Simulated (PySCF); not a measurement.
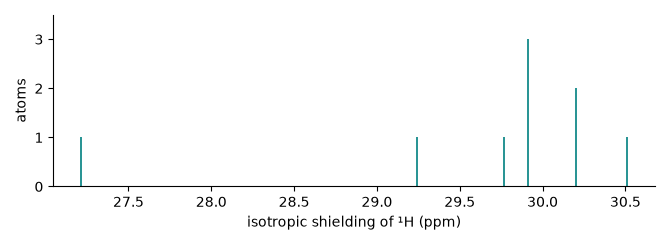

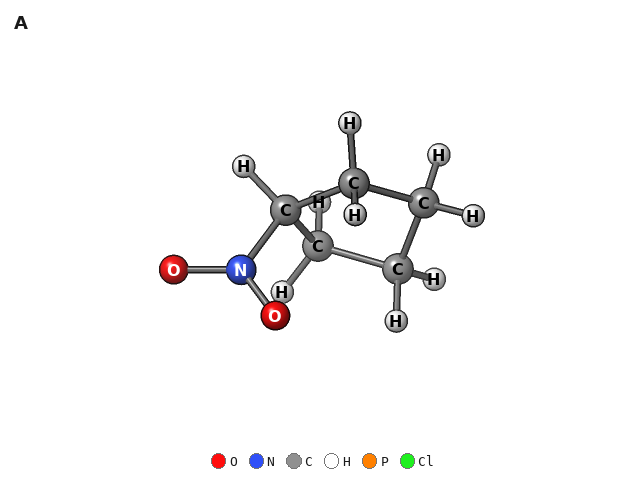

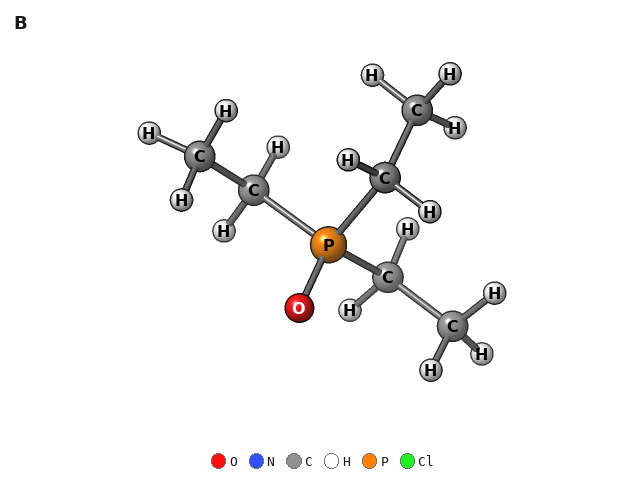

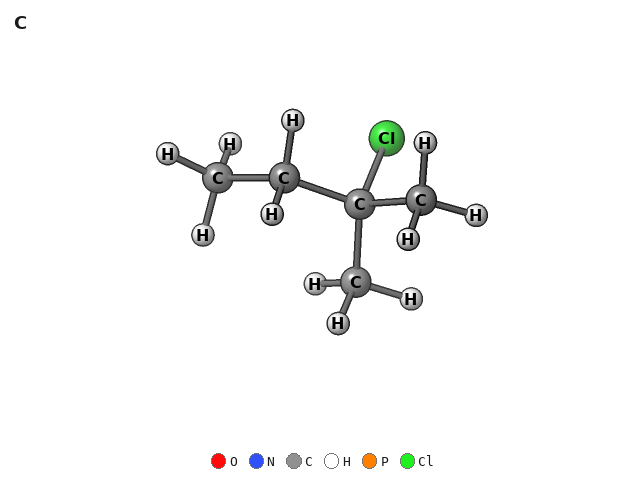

The sticks are computed shieldings of one of the molecules, for one fixed geometry (PBE0-D3(BJ)/def2-SVP) without averaging over rotations. Low shielding means a high chemical shift. Method: GIAO HF/pcSseg-1 NMR shielding, non-relativistic, gas phase (PySCF 2.14.0).

Question: Match the spectrum to a structure.

Answer: A, `O=[N+]([O-])C1CCCC1`. Its 9 H atoms give lines at 27.21, 29.24, 29.77, 29.91 (3 atoms), 30.20 (2 atoms), 30.51 ppm.

Run times: 3 timed runs behind this (HF/pcSseg-1 NMR shielding) took 7.3 to 32 s of wall time each, on one thread of various AMD EPYC, Arm Neoverse and Intel Xeon processors. Shared hosts.
